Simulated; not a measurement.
The calculation's input:

```
crystal:
  periodic: [false, false, false]
  atoms:
    - {symbol: Ga, position_ang: [0.983415, 0.416819, 1.688742]}
    - {symbol: C, position_ang: [2.298473, -0.909188, 2.382920]}
    - {symbol: C, position_ang: [0.612881, 2.142205, 2.613458]}
    - {symbol: N, position_ang: [-0.770665, -0.567860, 1.386909]}
    - {symbol: Ga, position_ang: [-0.960706, -1.798078, -0.220086]}
    - {symbol: C, position_ang: [0.711465, -2.850838, -0.473935]}
    - {symbol: C, position_ang: [-2.769246, -2.634714, -0.109498]}
    - {symbol: N, position_ang: [-1.016769, -0.420250, -1.717265]}
    - {symbol: Ga, position_ang: [-0.060706, 1.367317, -1.529225]}
    - {symbol: C, position_ang: [0.791039, 1.773686, -3.287712]}
    - {symbol: C, position_ang: [-1.332991, 2.601326, -0.619758]}
    - {symbol: N, position_ang: [1.430032, 0.848575, -0.248189]}
    - {symbol: H, position_ang: [3.304300, -0.450420, 2.483658]}
    - {symbol: H, position_ang: [2.006506, -1.267978, 3.392397]}
    - {symbol: H, position_ang: [2.393615, -1.796310, 1.725076]}
    - {symbol: H, position_ang: [1.533238, 2.759023, 2.688686]}
    - {symbol: H, position_ang: [0.259954, 1.964488, 3.650959]}
    - {symbol: H, position_ang: [-0.155911, 2.747026, 2.091770]}
    - {symbol: H, position_ang: [-1.544605, 0.113082, 1.376086]}
    - {symbol: H, position_ang: [-0.951396, -1.139709, 2.225965]}
    - {symbol: H, position_ang: [0.600802, -3.558214, -1.321848]}
    - {symbol: H, position_ang: [0.948256, -3.453455, 0.426779]}
    - {symbol: H, position_ang: [1.596361, -2.215024, -0.683667]}
    - {symbol: H, position_ang: [-2.991230, -3.232979, -1.017849]}
    - {symbol: H, position_ang: [-3.573117, -1.876332, -0.003062]}
    - {symbol: H, position_ang: [-2.844792, -3.322379, 0.758695]}
    - {symbol: H, position_ang: [-2.004575, -0.215204, -1.928716]}
    - {symbol: H, position_ang: [-0.666075, -0.883426, -2.568729]}
    - {symbol: H, position_ang: [1.424046, 2.683831, -3.231006]}
    - {symbol: H, position_ang: [0.026720, 1.957871, -4.071407]}
    - {symbol: H, position_ang: [1.436949, 0.941558, -3.638568]}
    - {symbol: H, position_ang: [-1.832436, 2.138308, 0.256305]}
    - {symbol: H, position_ang: [-0.818484, 3.514805, -0.257357]}
    - {symbol: H, position_ang: [-2.127265, 2.929155, -1.322047]}
    - {symbol: H, position_ang: [2.103690, 1.629528, -0.241872]}
    - {symbol: H, position_ang: [1.959229, 0.063763, -0.656613]}
basis:
  gaussian: {orbitals: def2-TZVP, fitting: {mean_field: def2-universal-jkfit}, initial_orbitals: start.molden}
hamiltonian: {xc: pbe0, dispersion: d4}
scf: {omitted_lower_state_checks: [starts]}
output: {forces: true, orbitals: {seedname: orbitals}}
```

Command:

```sh
dft run in.yaml --threads 2 --pin off --events-out ev --progress --plain --max-ram 32768MiB --backend cuda --devices 0, --max-vram 18GiB
```

Geometry: PBE-D4/def2-SVP; not at a stationary point (largest force 0.6 eV/Å).

Computed with an electronic-structure code, RKS PBE0-D4/def2-TZVP.

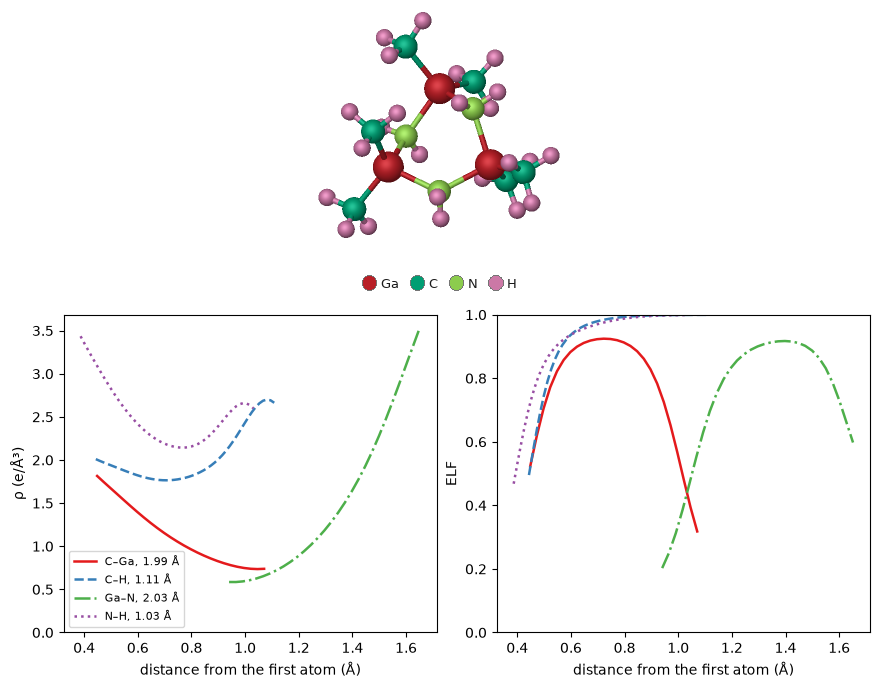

C$_{6}$H$_{24}$Ga$_{3}$N$_{3}$. Electron density and electron localisation function along straight lines between neighbouring atoms. The curves leave out the atomic cores. The structure is drawn too.

Question: What can be read from the curves?

Answer: C–Ga (1.99 Å): ρ at the midpoint is about 0.75 e/Å³; the ELF peaks at about 0.90 in the valence shell of C, 0.7 Å from its nucleus, and is about 0.55 at the midpoint.
C–H (1.11 Å): ρ is about 1.9 e/Å³ halfway; the ELF climbs to about 1 towards the hydrogen, as it does in any bond to H: an ordinary covalent bond to hydrogen.
Ga–N (2.03 Å): ρ is about 0.61 e/Å³ halfway; the ELF peaks at about 0.90 in the valence shell of N, 0.6 Å from its nucleus, and is about 0.40 at the midpoint.
N–H (1.03 Å): ρ at the midpoint is about 2.8 e/Å³; the ELF climbs to about 1 towards the hydrogen; an ordinary covalent bond to hydrogen.

Cost: the PBE0-D4/def2-TZVP single point behind this (36 atoms in its input) took 6 s of wall time on one NVIDIA H100 GPU, with 2 threads of AMD EPYC 7R13. The host and GPU were shared with other jobs. The program was a development build.
